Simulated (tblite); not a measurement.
## Geometry relaxation, with input and output: C4H14OSi3

C4H14OSi3, computed with GFN2-xTB geometry optimisation, gas phase (tblite 0.8.0).

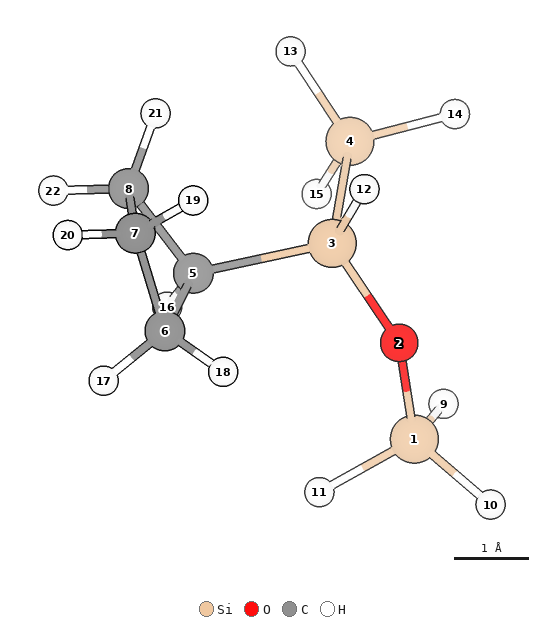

*The starting structure (ball-and-stick view, seen at a tilt; atoms are numbered from 1 in the order of the input).*

Bond lengths as drawn: C–C 1.54 Å, C–H 1.09 to 1.10 Å, C–Si 1.95 Å, H–Si 1.48 to 1.49 Å, O–Si 1.64 to 1.67 Å and Si–Si 2.34 Å.

Key numbers

```csv
quantity,value
outcome,converged
total energy,−681.4121 eV
hardware,"1 CPU thread, shared host"
wall time,1.7 s
peak memory,0.19 GiB
```

Input file
```
{"job": {"xc": "GFN2-xTB", "basis": "xTB", "kind": "relax"}, "charge": 0, "multiplicity": 1}
Si     2.781800    -1.758200     0.354400
O      1.734200    -0.632000     0.995700
Si     0.665700     0.522700     0.520100
Si     1.698600     2.156400    -0.803200
C     -0.814800    -0.224000    -0.505100
C     -1.721100    -1.216700     0.252300
C     -2.709900    -0.062200     0.497700
C     -2.047500     0.691600    -0.667700
H      3.803100    -1.054100    -0.450300
H      3.423400    -2.522200     1.446700
H      2.006000    -2.674600    -0.525100
H      0.102100     1.171700     1.737500
H      0.713800     3.196400    -1.182800
H      2.821800     2.786700    -0.051700
H      2.241900     1.525100    -2.024500
H     -0.428400    -0.617900    -1.444600
H     -2.121800    -2.004900    -0.382700
H     -1.310700    -1.690800     1.155600
H     -2.585200     0.432400     1.477100
H     -3.761000    -0.315300     0.375500
H     -1.926900     1.769100    -0.518200
H     -2.575500     0.540200    -1.624700
```

The first line tells a small driver script what to run in tblite; the rest is the geometry in Å.

Run as:
```bash
OMP_NUM_THREADS=1 python <driver script> task.json out
```

Output
```
step      E/eV     max force
  0    -681.13602    0.923
  1    -681.18968    0.489
  2    -681.24214    0.772
  3    -681.27281    0.746
  4    -681.29868    0.319
  5    -681.31236    0.296
  6    -681.32605    0.357
  7    -681.34381    0.436
  8    -681.35967    0.294
  9    -681.36985    0.199
 10    -681.37676    0.237
 11    -681.38154    0.218
 12    -681.38496    0.122
 13    -681.38713    0.098
 14    -681.38837    0.093
 15    -681.38944    0.102
 16    -681.39055    0.083
 17    -681.39160    0.076
 18    -681.39247    0.063
 19    -681.39321    0.078
 20    -681.39392    0.076
 21    -681.39468    0.065
 22    -681.39549    0.066
 23    -681.39636    0.077
 24    -681.39732    0.085
 25    -681.39832    0.082
 26    -681.39920    0.066
 27    -681.39989    0.068
 28    -681.40048    0.062
 29    -681.40118    0.076
 30    -681.40204    0.079
 31    -681.40289    0.060
 32    -681.40347    0.051
 33    -681.40385    0.045
 34    -681.40424    0.050
 35    -681.40481    0.064
 36    -681.40563    0.101
 37    -681.40653    0.106
 38    -681.40725    0.069
 39    -681.40775    0.052
 40    -681.40816    0.043
 41    -681.40863    0.076
 42    -681.40913    0.084
 43    -681.40958    0.061
 44    -681.40991    0.039
 45    -681.40991    0.039
 46    -681.41004    0.026
 47    -681.41024    0.023
 48    -681.41030    0.026
 49    -681.41048    0.025
 50    -681.41056    0.022
 51    -681.41065    0.023
 52    -681.41072    0.026
 53    -681.41080    0.019
 54    -681.41086    0.025
 55    -681.41091    0.022
 56    -681.41096    0.015
 57    -681.41100    0.014
 58    -681.41103    0.014
 59    -681.41106    0.017
 60    -681.41108    0.015
 61    -681.41111    0.012
 62    -681.41114    0.009
 63    -681.41116    0.010
 64    -681.41117    0.010
 65    -681.41119    0.010
 66    -681.41121    0.011
 67    -681.41124    0.012
 68    -681.41126    0.009
 69    -681.41128    0.010
 70    -681.41130    0.012
 71    -681.41132    0.010
 72    -681.41134    0.012
 73    -681.41136    0.012
 74    -681.41139    0.013
 75    -681.41144    0.015
 76    -681.41149    0.017
 77    -681.41154    0.016
 78    -681.41158    0.014
 79    -681.41162    0.016
 80    -681.41166    0.014
 81    -681.41170    0.019
 82    -681.41174    0.018
 83    -681.41179    0.015
 84    -681.41184    0.016
 85    -681.41188    0.011
 86    -681.41190    0.010
 87    -681.41192    0.009
 88    -681.41193    0.009
 89    -681.41195    0.008
 90    -681.41197    0.010
 91    -681.41198    0.010
 92    -681.41200    0.009
 93    -681.41201    0.007
 94    -681.41202    0.006
 95    -681.41202    0.006
 96    -681.41203    0.006
 97    -681.41203    0.005
 98    -681.41204    0.005
 99    -681.41204    0.004
100    -681.41204    0.005
101    -681.41205    0.005
102    -681.41205    0.004
103    -681.41206    0.005
104    -681.41206    0.003
```

Trajectory as extended XYZ (Å, eV, eV/Å), 5 of the 12 frames kept, from step=0 to step=104
```
22
Properties=species:S:1:pos:R:3:forces:R:3 step=0 energy=-681.13602
Si    2.7818   -1.7582    0.3544   -0.4010   0.2040   0.0630
O     1.7342   -0.6320    0.9957    0.4320  -0.5960  -0.4900
Si    0.6657    0.5227    0.5201   -0.5510   0.5590  -0.4850
Si    1.6986    2.1564   -0.8032   -0.0180  -0.3830   0.3930
C    -0.8148   -0.2240   -0.5051    0.2570   0.0190   0.3110
C    -1.7211   -1.2167    0.2523    0.2170   0.1410   0.6920
C    -2.7099   -0.0622    0.4977   -0.1050  -0.1900  -0.0980
C    -2.0475    0.6916   -0.6677   -0.0530   0.2150   0.1640
H     3.8031   -1.0541   -0.4503   -0.2450  -0.0410   0.1910
H     3.4234   -2.5222    1.4467   -0.3170   0.3510  -0.1120
H     2.0060   -2.6746   -0.5251    0.1620   0.2960   0.2840
H     0.1021    1.1717    1.7375    0.2300  -0.4850  -0.0260
H     0.7138    3.1964   -1.1828    0.3140  -0.1490   0.0140
H     2.8218    2.7867   -0.0517   -0.3000  -0.0570  -0.3560
H     2.2419    1.5251   -2.0245   -0.0060   0.2800   0.0750
H    -0.4284   -0.6179   -1.4446    0.0410  -0.0300  -0.1400
H    -2.1218   -2.0049   -0.3827   -0.0840   0.0980  -0.0610
H    -1.3107   -1.6908    1.1556   -0.0060   0.1490  -0.2430
H    -2.5852    0.4324    1.4771    0.1140  -0.2350  -0.5220
H    -3.7610   -0.3153    0.3755   -0.0880   0.0420  -0.0050
H    -1.9269    1.7691   -0.5182    0.1750  -0.1520  -0.0440
H    -2.5755    0.5402   -1.6247    0.2300  -0.0360   0.3950
22
Properties=species:S:1:pos:R:3:forces:R:3 step=28 energy=-681.40048
Si    2.7519   -1.7652    0.3216   -0.0080   0.0130  -0.0080
O     1.6880   -0.6466    0.8088    0.0080   0.0000  -0.0170
Si    0.6217    0.5457    0.4637    0.0150  -0.0560  -0.0230
Si    1.6847    2.1556   -0.7948   -0.0080   0.0080  -0.0200
C    -0.8157   -0.2320   -0.5144   -0.0090   0.0150   0.0130
C    -1.6919   -1.2036    0.3008    0.0020   0.0080  -0.0170
C    -2.7187   -0.0798    0.4799   -0.0100   0.0110   0.0190
C    -2.0313    0.7027   -0.6445   -0.0030  -0.0080  -0.0070
H     3.7888   -1.0771   -0.4516    0.0110  -0.0170   0.0510
H     3.2304   -2.3537    1.5689    0.0070   0.0210  -0.0330
H     2.0637   -2.7344   -0.5318   -0.0150  -0.0110   0.0230
H     0.1592    0.8966    1.8172    0.0280  -0.0130  -0.0340
H     0.7836    3.2362   -1.2135   -0.0080  -0.0040   0.0160
H     2.7968    2.8045   -0.0946    0.0180   0.0140   0.0090
H     2.2538    1.6140   -2.0372    0.0130   0.0180  -0.0050
H    -0.4646   -0.6424   -1.4666    0.0010   0.0160   0.0430
H    -2.0785   -2.0240   -0.3029    0.0080  -0.0200   0.0190
H    -1.2506   -1.6102    1.2098   -0.0160   0.0000  -0.0140
H    -2.6194    0.4178    1.4413    0.0040   0.0160   0.0450
H    -3.7641   -0.3415    0.3281   -0.0110  -0.0200  -0.0360
H    -1.8532    1.7619   -0.4575   -0.0170  -0.0130  -0.0140
H    -2.5450    0.5947   -1.5985   -0.0110   0.0240  -0.0120
22
Properties=species:S:1:pos:R:3:forces:R:3 step=56 energy=-681.41096
Si    2.7894   -1.8195    0.3230   -0.0040   0.0000   0.0060
O     1.7180   -0.6660    0.6889   -0.0040   0.0020  -0.0080
Si    0.6468    0.5330    0.4000    0.0000   0.0100   0.0060
Si    1.6899    2.1938   -0.8113   -0.0080  -0.0070   0.0110
C    -0.8409   -0.2224   -0.5185    0.0090   0.0030   0.0010
C    -1.6981   -1.1860    0.3271    0.0060   0.0010  -0.0050
C    -2.7570   -0.0859    0.4698    0.0020   0.0000   0.0010
C    -2.0555    0.7166   -0.6327    0.0040  -0.0010  -0.0060
H     3.8805   -1.1851   -0.4171    0.0030  -0.0030   0.0010
H     3.2124   -2.3426    1.6176    0.0070  -0.0040   0.0070
H     2.1195   -2.8307   -0.4943   -0.0040   0.0010  -0.0010
H     0.2259    0.8666    1.7716    0.0120  -0.0010  -0.0080
H     0.7613    3.2695   -1.1779   -0.0070   0.0040  -0.0030
H     2.7821    2.8405   -0.0753    0.0010   0.0000  -0.0050
H     2.2812    1.7275   -2.0730    0.0020   0.0060  -0.0010
H    -0.5235   -0.6456   -1.4756   -0.0040  -0.0050   0.0020
H    -2.0557   -2.0457   -0.2383   -0.0010  -0.0030   0.0010
H    -1.2482   -1.5406    1.2532   -0.0080  -0.0050  -0.0050
H    -2.7150    0.4113    1.4366   -0.0050   0.0010   0.0070
H    -3.7854   -0.3812    0.2687   -0.0010   0.0030   0.0010
H    -1.8756    1.7695   -0.4170    0.0050  -0.0040   0.0050
H    -2.5626    0.6423   -1.5937   -0.0050   0.0030  -0.0070
22
Properties=species:S:1:pos:R:3:forces:R:3 step=75 energy=-681.41144
Si    2.7935   -1.8285    0.3289   -0.0070   0.0130   0.0020
O     1.7278   -0.6654    0.6808   -0.0030   0.0070  -0.0060
Si    0.6526    0.5311    0.3973   -0.0030  -0.0080   0.0050
Si    1.6809    2.2003   -0.8158   -0.0130  -0.0060   0.0000
C    -0.8390   -0.2253   -0.5165    0.0090   0.0030   0.0010
C    -1.7023   -1.1880    0.3245    0.0090  -0.0010  -0.0050
C    -2.7572   -0.0845    0.4679    0.0010  -0.0010   0.0030
C    -2.0502    0.7188   -0.6308    0.0090  -0.0050   0.0030
H     3.8917   -1.2040   -0.4094    0.0000  -0.0070  -0.0040
H     3.2126   -2.3462    1.6269    0.0010  -0.0050   0.0090
H     2.1146   -2.8375   -0.4831    0.0040  -0.0080  -0.0050
H     0.2452    0.8670    1.7723   -0.0040  -0.0050  -0.0090
H     0.7434    3.2717   -1.1739   -0.0060  -0.0020  -0.0010
H     2.7712    2.8533   -0.0835    0.0090   0.0030   0.0030
H     2.2712    1.7469   -2.0826   -0.0020   0.0010   0.0010
H    -0.5236   -0.6493   -1.4740    0.0010   0.0020   0.0030
H    -2.0626   -2.0439   -0.2450    0.0020  -0.0020  -0.0050
H    -1.2575   -1.5502    1.2500    0.0010   0.0060   0.0030
H    -2.7162    0.4089    1.4367   -0.0020   0.0070   0.0060
H    -3.7862   -0.3752    0.2636   -0.0050   0.0000  -0.0010
H    -1.8649    1.7695   -0.4085   -0.0060  -0.0040  -0.0100
H    -2.5557    0.6500   -1.5936    0.0030   0.0110   0.0080
22
Properties=species:S:1:pos:R:3:forces:R:3 step=104 energy=-681.41206
Si    2.8000   -1.8508    0.3404    0.0000  -0.0010   0.0000
O     1.7497   -0.6636    0.6539    0.0000   0.0010   0.0000
Si    0.6624    0.5256    0.3940   -0.0030   0.0000  -0.0010
Si    1.6547    2.2154   -0.8195    0.0010  -0.0010   0.0020
C    -0.8315   -0.2246   -0.5190   -0.0020   0.0000   0.0000
C    -1.6987   -1.1854    0.3196    0.0000   0.0000   0.0000
C    -2.7507   -0.0789    0.4641    0.0010  -0.0010   0.0000
C    -2.0369    0.7273   -0.6281   -0.0020   0.0000   0.0010
H     3.9141   -1.2583   -0.4000    0.0020  -0.0010   0.0000
H     3.1981   -2.3493    1.6532    0.0010  -0.0010   0.0000
H     2.1170   -2.8681   -0.4582   -0.0010  -0.0020   0.0010
H     0.2571    0.8433    1.7736    0.0000   0.0010   0.0000
H     0.6930    3.2714   -1.1601    0.0020   0.0000   0.0000
H     2.7455    2.8833   -0.1007    0.0000   0.0000  -0.0010
H     2.2328    1.7758   -2.0968    0.0010   0.0030   0.0000
H    -0.5197   -0.6469   -1.4782    0.0000   0.0010   0.0000
H    -2.0604   -2.0402   -0.2509    0.0000   0.0000   0.0010
H    -1.2560   -1.5486    1.2458    0.0000   0.0010  -0.0010
H    -2.7136    0.4101    1.4356    0.0010   0.0010  -0.0020
H    -3.7799   -0.3651    0.2532    0.0020  -0.0010   0.0000
H    -1.8454    1.7751   -0.3979   -0.0010   0.0010   0.0000
H    -2.5417    0.6719   -1.5917    0.0000  -0.0030   0.0000
```

Hardware: one thread of Intel Xeon at 2.8 GHz. The machine was shared with other jobs.
